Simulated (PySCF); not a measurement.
# B3LYP/ccECP-cc-pVDZ (core potential) run of H2Mg (MgH2)

What is the vertical ionisation energy of H2Mg (MgH2) at B3LYP/ccECP-cc-pVDZ (core potential)? 

Program for the calculation: PySCF 2.14.0.

### 1 The molecule

The species is H2Mg (3 atoms), typed as a singlet with charge 0. SMILES: `[H][Mg][H]`. The shape comes from GFN2-xTB, which is rough for such elements, and wasn't checked as a minimum.

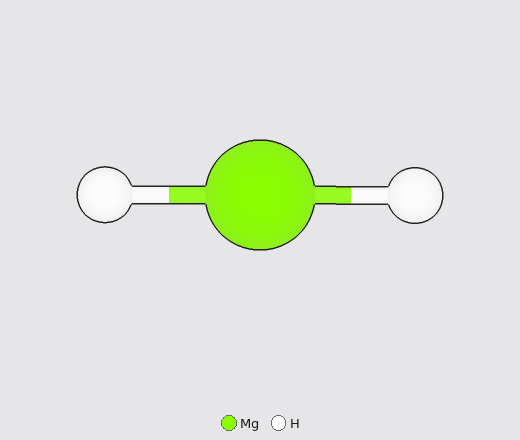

Viewed from a chosen angle; magnesium green, hydrogen white.

### 2 A single-point energy at B3LYP/ccECP-cc-pVDZ (core potential)

Contents of job.py:

```python
from pyscf import gto, dft

mol = gto.M(
    atom=[
    ('Mg', (0.000850, 0.000480, 0.000960)),
    ('H', (-0.017730, -0.021700, 1.630720)),
    ('H', (0.016880, 0.021220, -1.631680)),
],
    ecp={'Mg': 'ccecp', 'H': 'ccecp'},
    max_memory=1860,
    basis='ccecp-cc-pvdz',
    verbose=3,
)

ks = dft.RKS(mol, xc='b3lyp')
ks.grids.level = 5
ks.conv_tol = 1e-10
ks.kernel()
if not ks.converged:
    ks = ks.newton().run(ks.mo_coeff, ks.mo_occ)

etot = ks.e_tot
print('Final energy', etot)
```

The run is started by

```sh
OMP_NUM_THREADS=1 python job.py
```

The log of the run:

```text
converged SCF energy = -1.99847205883677
Final energy -1.9984720588367735
```

Run time: 1.7 s. Hardware: 1 thread of Arm Neoverse V1, shared host; peak memory 0.17 GiB.

### 3 The doublet cation

Contents of job.py:

```python
from pyscf import gto, dft

mol = gto.M(
    atom='''
Mg     0.001606     0.000907     0.001814
H     -0.033505    -0.041007     3.081614
H      0.031899     0.040100    -3.083428
''',
    charge=1,
    verbose=3,
    unit='bohr',
    spin=1,
    basis='ccecp-cc-pvdz',
    max_memory=1860,
    ecp='ccecp',
)

mf = dft.UKS(mol)
mf.xc = 'b3lyp'
mf.conv_tol = 1e-10
mf.grids.level = 5
mf.kernel()
if not mf.converged:
    mf = mf.newton().run(mf.mo_coeff, mf.mo_occ)

e_tot = mf.e_tot
print('Final energy', e_tot)
```

The run is started by

```sh
OMP_NUM_THREADS=1 python job.py
```

The log of the run:

```text
converged SCF energy = -1.64014922840823  <S^2> = 0.77738012  2S+1 = 2.0271952
Final energy -1.640149228408232
```

Run time: 2.5 s. Hardware: 1 thread of Arm Neoverse V1, shared host; peak memory 0.19 GiB.

### 4 Summary of results

Level: B3LYP/ccECP-cc-pVDZ (core potential).

| quantity | value |
| --- | --- |
| singlet H2Mg: total energy | -1.99847 Eh |
| singlet H2Mg: dipole moment | 0.01 D |
| singlet H2Mg: HOMO energy | -7.06 eV |
| singlet H2Mg: LUMO energy | -0.78 eV |
| singlet H2Mg: HOMO–LUMO gap | 6.28 eV |
| doublet cation: total energy | -1.64015 Eh |
| doublet cation: HOMO energy (highest over α and β) | -14.94 eV |
| doublet cation: LUMO energy (lowest over α and β) | -12.47 eV |
| doublet cation: ⟨S²⟩ | 0.777 |
| vertical ionisation energy (to the doublet cation) | 9.750 eV |

**Reading.** Removing an electron at fixed nuclei costs 9.75 eV (225 kcal/mol). −ε(HOMO) before ionisation, 7.06 eV, is 2.69 eV below this ionisation energy. Mulliken charges (singlet H2Mg) run from -0.12 on H3 to +0.23 on Mg1; they depend strongly on the basis.
